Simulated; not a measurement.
# CH5MgSi (charge +1): molecular dynamics

Aim: follow the molecule's vibrations and see whether its bonds hold. The start is relaxed first. Runs: 250 steps of 0.25 fs at constant energy, with velocities drawn for 300 K; 250 steps of 1 fs under a Nosé-Hoover thermostat at 300 K. SMILES of the start: [CH2+][Mg][SiH3].

All numbers below are computed with an electronic-structure code (RKS PBE/def2-SVP).

### 1 Starting point

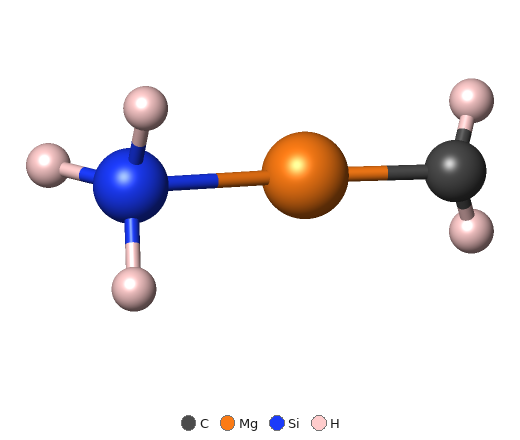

The starting structure, seen from a chosen angle (carbon dark grey, magnesium orange, silicon blue, hydrogen pink).

Structure file:

```xyz
8

C    -1.9102    0.7375   -1.6361
Mg   -0.4784    0.0831   -0.2649
Si    1.6385   -0.4528    1.1687
H    -2.3645   -0.1288   -2.1449
H    -2.7359    1.2399   -1.1042
H     2.0776    0.9314    1.4417
H     2.4547   -1.1711    0.1685
H     1.3182   -1.2391    2.3713
```

### 2 Relaxing the start

Input file input.yaml:

```yaml
crystal:
  periodic: [false, false, false]
  atoms:
    - { symbol: C, position_ang: [-1.91022, 0.73752, -1.63611] }
    - { symbol: Mg, position_ang: [-0.47839, 0.0831, -0.26488] }
    - { symbol: Si, position_ang: [1.63854, -0.45284, 1.16866] }
    - { symbol: H, position_ang: [-2.36451, -0.12876, -2.1449] }
    - { symbol: H, position_ang: [-2.73591, 1.23986, -1.1042] }
    - { symbol: H, position_ang: [2.07762, 0.93141, 1.44168] }
    - { symbol: H, position_ang: [2.45472, -1.17115, 0.16849] }
    - { symbol: H, position_ang: [1.31816, -1.23914, 2.37126] }
total_charge: 1
basis:
  gaussian: { orbitals: def2-SVP }
hamiltonian:
  xc: pbe
relax:
  f_tol: 0.02
  max_steps: 40
scf:
  lower_state_search: "off"
```

The run is started by

```console
> dft run input.yaml --threads 2 --pin off --max-ram 3072MiB --backend cpu --events-out ev --progress --plain --runs-dir out
```

What it wrote:

```text
Warning: RAYON_NUM_THREADS=2 ignored (pool sized by the plan → 2); use --threads N
The last accepted step is kept in <dir> (removed where the run ends without a failure and the disk answers)
Engine: dft, aarch64-unknown-linux-gnu
Functional definition: PBE
  parameter kappa = 0.804
  parameter beta = 0.06672455060314922
  exchange = pbe_x(kappa = kappa, mu = beta*pi^2/3)
  correlation = pbe_c(beta = beta)
these checks for a lower state are left out or cut short: stability, starts, cluster_reference, orbital_swaps, neighbouring_geometries, increment
823 factors; their error is unknown
mean field evaluation 1: about -14378.2364 eV, gradient 9.2e1 eV
mean field evaluation 2: about -14087.9931 eV, gradient 1.3e2 eV
mean field evaluation 4: about -14410.7158 eV, gradient 2.7e1 eV
mean field evaluation 8: about -14409.8493 eV, gradient 3.2e1 eV
mean field evaluation 16: about -14415.1294 eV, gradient 1.5e-4 eV
mean field -14415.12944003 eV, -529.7462359955 hartree, gradient 1.3e-6 eV, S^2 0.000000; 0 other end points of the search recorded, 0 dependent functions left out
the calculation of the forces begins
reference -14415.12948797 eV, -529.7462377572 hartree; 18, 18 occupied and 57, 57 virtual orbitals, 823 factors
relax step   1: F+E_penalty+E_count = -14415.12944003 eV  Δ(F+E_penalty+E_count) = +0.000e0 eV  max|allowed force component| = 1.095e0 eV/Å  Δτ_max = 0.0000 Å  (34 SCF iters, accepted)
these checks for a lower state are left out or cut short: stability, starts, cluster_reference, orbital_swaps, neighbouring_geometries, increment
823 factors; their error is unknown
mean field -14415.43672867 eV, -529.7575286448 hartree, gradient 1.4e-6 eV, S^2 0.000000; 0 other end points of the search recorded, 0 dependent functions left out
the calculation of the forces begins
reference -14415.43677683 eV, -529.7575304147 hartree; 18, 18 occupied and 57, 57 virtual orbitals, 823 factors
relax step   2: F+E_penalty+E_count = -14415.43672867 eV  Δ(F+E_penalty+E_count) = -3.073e-1 eV  max|allowed force component| = 2.143e0 eV/Å  Δτ_max = 0.1948 Å  (24 SCF iters, accepted)
these checks for a lower state are left out or cut short: stability, starts, cluster_reference, orbital_swaps, neighbouring_geometries, increment
823 factors; their error is unknown
mean field evaluation 32: about -14415.5526 eV, gradient 5.3e-4 eV
mean field -14415.55259017 eV, -529.7617864762 hartree, gradient 2.9e-6 eV, S^2 0.000000; 0 other end points of the search recorded, 0 dependent functions left out
the calculation of the forces begins
reference -14415.55263805 eV, -529.7617882359 hartree; 18, 18 occupied and 57, 57 virtual orbitals, 823 factors
relax step   3: F+E_penalty+E_count = -14415.55259017 eV  Δ(F+E_penalty+E_count) = -1.159e-1 eV  max|allowed force component| = 5.945e-1 eV/Å  Δτ_max = 0.1084 Å  (18 SCF iters, accepted)
these checks for a lower state are left out or cut short: stability, starts, cluster_reference, orbital_swaps, neighbouring_geometries, increment
823 factors; their error is unknown
mean field -14415.56548101 eV, -529.7622602059 hartree, gradient 6.1e-7 eV, S^2 0.000000; 0 other end points of the search recorded, 0 dependent functions left out
the calculation of the forces begins
reference -14415.56552886 eV, -529.7622619642 hartree; 18, 18 occupied and 57, 57 virtual orbitals, 823 factors
relax step   4: F+E_penalty+E_count = -14415.56548101 eV  Δ(F+E_penalty+E_count) = -1.289e-2 eV  max|allowed force component| = 2.037e-1 eV/Å  Δτ_max = 0.0707 Å  (19 SCF iters, accepted)
these checks for a lower state are left out or cut short: stability, starts, cluster_reference, orbital_swaps, neighbouring_geometries, increment
823 factors; their error is unknown
mean field -14415.57411141 eV, -529.7625773672 hartree, gradient 8.6e-7 eV, S^2 0.000000; 0 other end points of the search recorded, 0 dependent functions left out
the calculation of the forces begins
reference -14415.57415893 eV, -529.7625791136 hartree; 18, 18 occupied and 57, 57 virtual orbitals, 823 factors
relax step   5: F+E_penalty+E_count = -14415.57411141 eV  Δ(F+E_penalty+E_count) = -8.630e-3 eV  max|allowed force component| = 2.300e-1 eV/Å  Δτ_max = 0.0633 Å  (19 SCF iters, accepted)
these checks for a lower state are left out or cut short: stability, starts, cluster_reference, orbital_swaps, neighbouring_geometries, increment
823 factors; their error is unknown
mean field -14415.58229022 eV, -529.7628779329 hartree, gradient 1.7e-6 eV, S^2 0.000000; 0 other end points of the search recorded, 0 dependent functions left out
the calculation of the forces begins
reference -14415.58233792 eV, -529.7628796857 hartree; 18, 18 occupied and 57, 57 virtual orbitals, 823 factors
relax step   6: F+E_penalty+E_count = -14415.58229022 eV  Δ(F+E_penalty+E_count) = -8.179e-3 eV  max|allowed force component| = 9.102e-2 eV/Å  Δτ_max = 0.0910 Å  (18 SCF iters, accepted)
these checks for a lower state are left out or cut short: stability, starts, cluster_reference, orbital_swaps, neighbouring_geometries, increment
823 factors; their error is unknown
mean field -14415.58730682 eV, -529.7630622897 hartree, gradient 6.7e-7 eV, S^2 0.000000; 0 other end points of the search recorded, 0 dependent functions left out
the calculation of the forces begins
reference -14415.58735417 eV, -529.7630640298 hartree; 18, 18 occupied and 57, 57 virtual orbitals, 823 factors
relax step   7: F+E_penalty+E_count = -14415.58730682 eV  Δ(F+E_penalty+E_count) = -5.017e-3 eV  max|allowed force component| = 4.636e-2 eV/Å  Δτ_max = 0.0884 Å  (19 SCF iters, accepted)
these checks for a lower state are left out or cut short: stability, starts, cluster_reference, orbital_swaps, neighbouring_geometries, increment
823 factors; their error is unknown
mean field evaluation 64: about -14415.6485 eV, gradient 2.6e-2 eV
mean field -14415.58973130 eV, -529.7631513875 hartree, gradient 2.0e-6 eV, S^2 0.000000; 0 other end points of the search recorded, 0 dependent functions left out
the calculation of the forces begins
reference -14415.58977825 eV, -529.7631531131 hartree; 18, 18 occupied and 57, 57 virtual orbitals, 823 factors
relax step   8: F+E_penalty+E_count = -14415.58973130 eV  Δ(F+E_penalty+E_count) = -2.424e-3 eV  max|allowed force component| = 4.671e-2 eV/Å  Δτ_max = 0.0675 Å  (18 SCF iters, accepted)
these checks for a lower state are left out or cut short: stability, starts, cluster_reference, orbital_swaps, neighbouring_geometries, increment
823 factors; their error is unknown
mean field -14415.58803675 eV, -529.7630891142 hartree, gradient 1.9e-6 eV, S^2 0.000000; 0 other end points of the search recorded, 0 dependent functions left out
the calculation of the forces begins
reference -14415.58808334 eV, -529.7630908263 hartree; 18, 18 occupied and 57, 57 virtual orbitals, 823 factors
relax step   9: F+E_penalty+E_count = -14415.58803675 eV  Δ(F+E_penalty+E_count) = +1.695e-3 eV  max|allowed force component| = 1.298e-1 eV/Å  Δτ_max = 0.0465 Å  (19 SCF iters, rejected (line search))
these checks for a lower state are left out or cut short: stability, starts, cluster_reference, orbital_swaps, neighbouring_geometries, increment
823 factors; their error is unknown
mean field -14415.59038756 eV, -529.7631755046 hartree, gradient 1.7e-6 eV, S^2 0.000000; 0 other end points of the search recorded, 0 dependent functions left out
the calculation of the forces begins
reference -14415.59043435 eV, -529.7631772242 hartree; 18, 18 occupied and 57, 57 virtual orbitals, 823 factors
relax step  10: F+E_penalty+E_count = -14415.59038756 eV  Δ(F+E_penalty+E_count) = -6.563e-4 eV  max|allowed force component| = 2.245e-2 eV/Å  Δτ_max = 0.0226 Å  (20 SCF iters, accepted)
these checks for a lower state are left out or cut short: stability, starts, cluster_reference, orbital_swaps, neighbouring_geometries, increment
823 factors; their error is unknown
mean field -14415.59058467 eV, -529.7631827485 hartree, gradient 1.7e-6 eV, S^2 0.000000; 0 other end points of the search recorded, 0 dependent functions left out
the calculation of the forces begins
reference -14415.59063129 eV, -529.7631844617 hartree; 18, 18 occupied and 57, 57 virtual orbitals, 823 factors
relax step  11: F+E_penalty+E_count = -14415.59058467 eV  Δ(F+E_penalty+E_count) = -1.971e-4 eV  max|allowed force component| = 2.018e-2 eV/Å  Δτ_max = 0.0281 Å  (20 SCF iters, accepted)
these checks for a lower state are left out or cut short: stability, starts, cluster_reference, orbital_swaps, neighbouring_geometries, increment
823 factors; their error is unknown
mean field evaluation 96: about -14415.5906 eV, gradient 1.7e-6 eV
mean field -14415.59060824 eV, -529.7631836144 hartree, gradient 1.7e-6 eV, S^2 0.000000; 0 other end points of the search recorded, 0 dependent functions left out
the calculation of the forces begins
reference -14415.59065482 eV, -529.7631853263 hartree; 18, 18 occupied and 57, 57 virtual orbitals, 823 factors
relax step  12: F+E_penalty+E_count = -14415.59060824 eV  Δ(F+E_penalty+E_count) = -2.356e-5 eV  max|allowed force component| = 1.352e-2 eV/Å  Δτ_max = 0.0055 Å  (21 SCF iters, accepted)
Total energy: -14415.59065482 eV, -529.7631853263 hartree
Atom 0 at    -2.097192     0.601907    -1.520576 Å, force     0.013520     0.004066     0.004346 eV/Å
Atom 1 at    -0.206889     0.331525    -0.502185 Å, force    -0.001545     0.000141    -0.000264 eV/Å
Atom 2 at     1.718373    -0.433103     1.168183 Å, force    -0.004247    -0.001129     0.003363 eV/Å
Atom 3 at    -2.538363    -0.145107    -2.220036 Å, force    -0.006039    -0.005541    -0.004562 eV/Å
Atom 4 at    -2.923083     1.244544    -1.137042 Å, force    -0.005324     0.001195     0.000917 eV/Å
Atom 5 at     2.320844     0.864971     1.626765 Å, force     0.000096    -0.001414    -0.000026 eV/Å
Atom 6 at     2.646497    -1.245798     0.311402 Å, force     0.000548    -0.000142     0.000228 eV/Å
Atom 7 at     1.079824    -1.218938     2.273489 Å, force     0.002991     0.002824    -0.004003 eV/Å
Dipole moment:    -0.696837     0.292415    -0.624987 e Å
Checks for a lower state left out: stability, starts, cluster_reference, orbital_swaps, neighbouring_geometries, increment
```

Run time: 16 s. Hardware: 2 threads of Arm Neoverse N1, shared host; peak memory 0.12 GiB.

The steps of the relaxation:

| step | energy from step 1 (eV) | largest force component (eV/Å) |
| --- | --- | --- |
| 1 | 0.0000 | 1.0952 |
| 2 | -0.3073 | 2.1426 |
| 3 | -0.4231 | 0.5945 |
| 4 | -0.4360 | 0.2037 |
| 5 | -0.4447 | 0.2300 |
| 6 | -0.4528 | 0.0910 |
| 7 | -0.4579 | 0.0464 |
| 8 | -0.4603 | 0.0467 |
| 9x | -0.4586 | 0.1298 |
| 10 | -0.4609 | 0.0224 |
| 11 | -0.4611 | 0.0202 |
| 12 | -0.4612 | 0.0135 |

Step 1 is the start. 1 step was tried and not accepted (9; marked x where the table lists them).

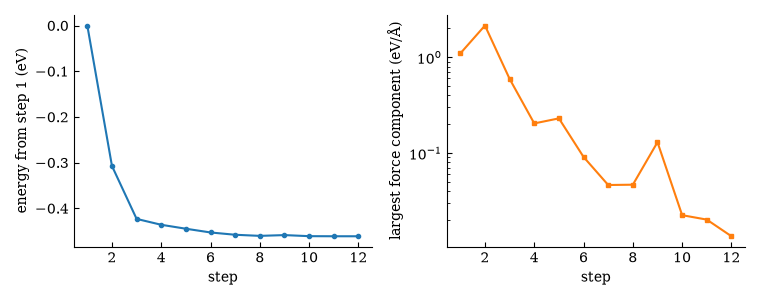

How energy and force went from step to step.

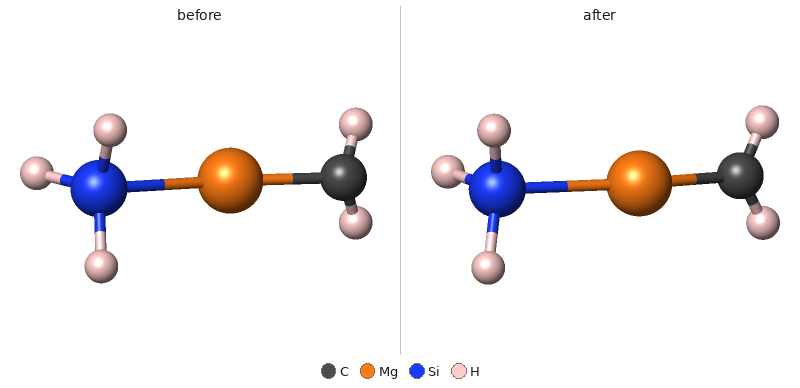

The structure before (left) and after (right), drawn at the same scale.

After: Bond lengths: C1–Mg2 2.164 Å, Mg2–Si3 2.661 Å, C1–H4 1.114 Å, C1–H5 1.115 Å, Si3–H6 1.503 Å, Si3–H7 1.502 Å, Si3–H8 1.499 Å. Angles: C1–Mg2–Si3 164.4°, Mg2–C1–H4 123.9°, Mg2–C1–H5 123.9°, H4–C1–H5 108.0°, Mg2–Si3–H6 103.5°, Mg2–Si3–H7 104.2°, Mg2–Si3–H8 107.8°, H6–Si3–H7 113.2°, H6–Si3–H8 113.5°, H7–Si3–H8 113.6°.

### 3 Run 1

250 steps of 0.25 fs at constant energy, with velocities drawn for 300 K, from the relaxed start. H is given a mass of 3.016 u.

Input file input.yaml:

```yaml
crystal:
  periodic: [false, false, false]
  atoms:
    - { symbol: C, position_ang: [-2.097192, 0.601907, -1.520576] }
    - { symbol: Mg, position_ang: [-0.206889, 0.331525, -0.502185] }
    - { symbol: Si, position_ang: [1.718373, -0.433103, 1.168183] }
    - { symbol: H, position_ang: [-2.538363, -0.145107, -2.220036] }
    - { symbol: H, position_ang: [-2.923083, 1.244544, -1.137042] }
    - { symbol: H, position_ang: [2.320844, 0.864971, 1.626765] }
    - { symbol: H, position_ang: [2.646497, -1.245798, 0.311402] }
    - { symbol: H, position_ang: [1.079824, -1.218938, 2.273489] }
total_charge: 1
basis:
  gaussian: { orbitals: def2-SVP }
hamiltonian:
  xc: pbe
md:
  timestep: 0.25
  n_steps: 250
  ensemble: nve
  temperature: 300.0
  initial_velocities: maxwell_boltzmann
  seed: 848868
  masses: [{ species: H, mass: 3.016 }]
scf:
  lower_state_search: "off"
```

The run is started by

```console
> dft run input.yaml --threads 2 --pin off --max-ram 3072MiB --backend cpu --events-out ev --progress --plain --runs-dir out
```

What it wrote (excerpt; [...] marks lines left out):

```text
Warning: RAYON_NUM_THREADS=2 ignored (pool sized by the plan → 2); use --threads N
[...]
[... 1 set-up line as earlier in the session ...]
[...]
823 factors; their error is unknown
[...]
mean field -14415.59060687 eV, -529.7631835641 hartree, gradient 1.1e-6 eV, S^2 0.000000; 0 other end points of the search recorded, 0 dependent functions left out
[...]
reference -14415.59065345 eV, -529.7631852760 hartree; 18, 18 occupied and 57, 57 virtual orbitals, 823 factors
md step     0: t =     0.00 fs  T =   300.0 K  F+E_penalty+E_count = -14415.59060687 eV  E_kin = 0.232668 eV  conserved = -14415.35793887 eV  (37 SCF iters)
[...]
md step    18: t =     4.50 fs  T =   235.5 K  F+E_penalty+E_count = -14415.54053544 eV  E_kin = 0.182627 eV  conserved = -14415.35790847 eV  (13 SCF iters)
[...]
md step    36: t =     9.00 fs  T =   181.0 K  F+E_penalty+E_count = -14415.49825711 eV  E_kin = 0.140346 eV  conserved = -14415.35791065 eV  (13 SCF iters)
[...]
md step    54: t =    13.50 fs  T =   159.1 K  F+E_penalty+E_count = -14415.48129660 eV  E_kin = 0.123386 eV  conserved = -14415.35791028 eV  (13 SCF iters)
[...]
md step    72: t =    18.00 fs  T =   151.4 K  F+E_penalty+E_count = -14415.47533403 eV  E_kin = 0.117418 eV  conserved = -14415.35791641 eV  (13 SCF iters)
md step    73: t =    18.25 fs  T =   151.1 K  F+E_penalty+E_count = -14415.47507015 eV  E_kin = 0.117154 eV  conserved = -14415.35791662 eV  (14 SCF iters)
```

### 4 The output, continued: dynamics from the start

Output, continued (excerpt; [...] marks lines left out):

```text
md step    74: t =    18.50 fs  T =   150.7 K  F+E_penalty+E_count = -14415.47476161 eV  E_kin = 0.116845 eV  conserved = -14415.35791673 eV  (14 SCF iters)
[...]
md step    98: t =    24.50 fs  T =   127.7 K  F+E_penalty+E_count = -14415.45694986 eV  E_kin = 0.099031 eV  conserved = -14415.35791871 eV  (14 SCF iters)
[...]
md step   122: t =    30.50 fs  T =    77.3 K  F+E_penalty+E_count = -14415.41783124 eV  E_kin = 0.059936 eV  conserved = -14415.35789532 eV  (14 SCF iters)
[...]
md step   146: t =    36.50 fs  T =   137.8 K  F+E_penalty+E_count = -14415.46480141 eV  E_kin = 0.106872 eV  conserved = -14415.35792938 eV  (14 SCF iters)
[...]
md step   169: t =    42.25 fs  T =   113.4 K  F+E_penalty+E_count = -14415.44587242 eV  E_kin = 0.087961 eV  conserved = -14415.35791149 eV  (14 SCF iters)
md step   170: t =    42.50 fs  T =   111.2 K  F+E_penalty+E_count = -14415.44417733 eV  E_kin = 0.086267 eV  conserved = -14415.35791069 eV  (14 SCF iters)
```

### 5 The log goes on: dynamics from the start

The log, continued (excerpt; [...] marks lines left out):

```text
md step   171: t =    42.75 fs  T =   109.1 K  F+E_penalty+E_count = -14415.44253971 eV  E_kin = 0.084630 eV  conserved = -14415.35790996 eV  (14 SCF iters)
[...]
md step   191: t =    47.75 fs  T =    96.1 K  F+E_penalty+E_count = -14415.43247016 eV  E_kin = 0.074562 eV  conserved = -14415.35790808 eV  (14 SCF iters)
[...]
md step   211: t =    52.75 fs  T =   128.6 K  F+E_penalty+E_count = -14415.45768121 eV  E_kin = 0.099769 eV  conserved = -14415.35791245 eV  (13 SCF iters)
[...]
md step   231: t =    57.75 fs  T =   190.5 K  F+E_penalty+E_count = -14415.50565897 eV  E_kin = 0.147741 eV  conserved = -14415.35791843 eV  (13 SCF iters)
[...]
md step   249: t =    62.25 fs  T =   223.9 K  F+E_penalty+E_count = -14415.53159355 eV  E_kin = 0.173664 eV  conserved = -14415.35792964 eV  (13 SCF iters)
[...]
Total energy: -14415.53078280 eV, -529.7609850701 hartree
Atom 0 at    -2.150733     0.592814    -1.464712 Å, force     0.152672     0.068538     0.076326 eV/Å
Atom 1 at    -0.129964     0.360073    -0.618600 Å, force    -0.289226     0.024971     0.143460 eV/Å
Atom 2 at     1.687236    -0.442149     1.213744 Å, force    -0.007993    -0.055791    -0.154462 eV/Å
Atom 3 at    -2.619988    -0.330391    -1.896818 Å, force    -0.160232     0.312531     0.095011 eV/Å
Atom 4 at    -2.932146     1.370623    -1.209631 Å, force     0.338620    -0.490500    -0.118215 eV/Å
Atom 5 at     2.218254     0.856716     1.759320 Å, force    -0.012629    -0.082107     0.004013 eV/Å
Atom 6 at     2.634370    -1.104196     0.238367 Å, force    -0.002475     0.049703     0.112961 eV/Å
Atom 7 at     1.168494    -1.402697     2.254757 Å, force    -0.018737     0.172655    -0.159094 eV/Å
Dipole moment:    -0.608511     0.282492    -0.684168 e Å
Checks for a lower state left out: stability, starts, cluster_reference, orbital_swaps, neighbouring_geometries, increment
```

Wall time 4 min (2 threads of Arm Neoverse N1, shared host); peak memory 0.096 GiB.

### 6 Frames and traces

One step in 13; energies are changes from step 0:

| time (fs) | T (K) | potential energy change (meV/atom) | total energy change (meV/atom) |
| --- | --- | --- | --- |
| 0.0 | 300 | 0.0 | 0.00 |
| 3.2 | 261 | 3.8 | 0.00 |
| 6.5 | 202 | 9.5 | 0.00 |
| 9.8 | 177 | 11.9 | 0.00 |
| 13.0 | 161 | 13.4 | 0.00 |
| 16.2 | 153 | 14.3 | 0.00 |
| 19.5 | 148 | 14.7 | 0.00 |
| 22.8 | 137 | 15.8 | 0.00 |
| 26.0 | 116 | 17.9 | 0.00 |
| 29.2 | 83 | 21.1 | 0.00 |
| 32.5 | 88 | 20.5 | 0.00 |
| 35.8 | 131 | 16.4 | 0.00 |
| 39.0 | 140 | 15.6 | 0.00 |
| 42.2 | 113 | 18.1 | 0.00 |
| 45.5 | 94 | 20.0 | 0.00 |
| 48.8 | 101 | 19.3 | 0.00 |
| 52.0 | 123 | 17.2 | 0.00 |
| 55.2 | 154 | 14.2 | 0.00 |
| 58.5 | 202 | 9.5 | 0.00 |
| 61.8 | 225 | 7.3 | 0.00 |
| 62.5 | 223 | 7.5 | 0.00 |

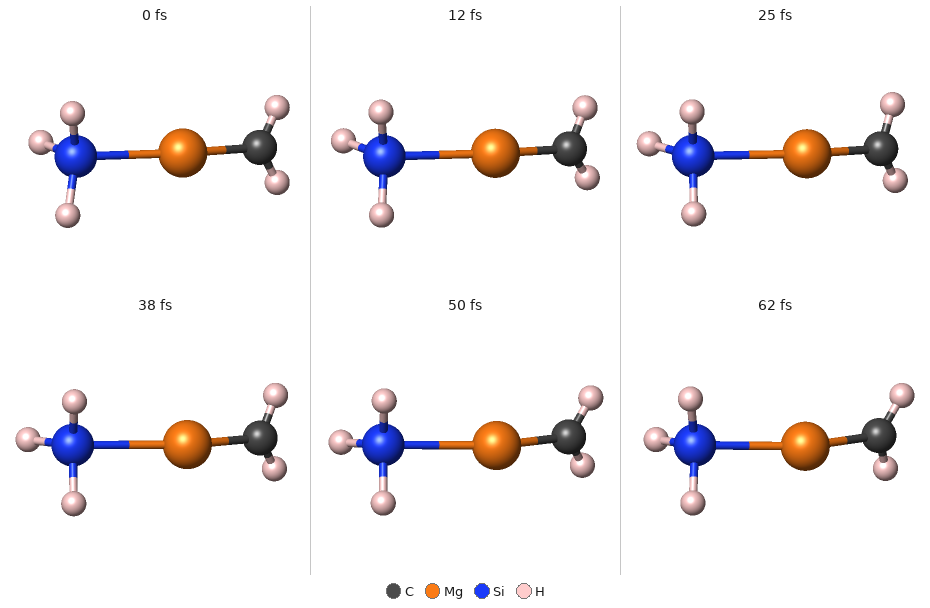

Six frames of the run, seen from a chosen angle. Sticks join atoms within a bonding distance in each frame.

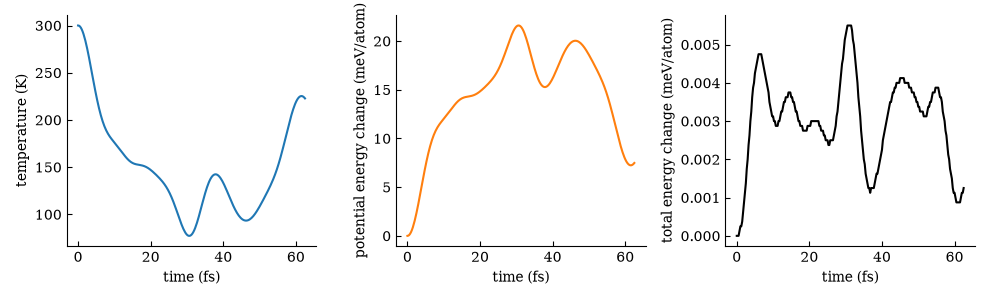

Time series of the run, each on its own scale.

(Part 1 of 2 ends here.)
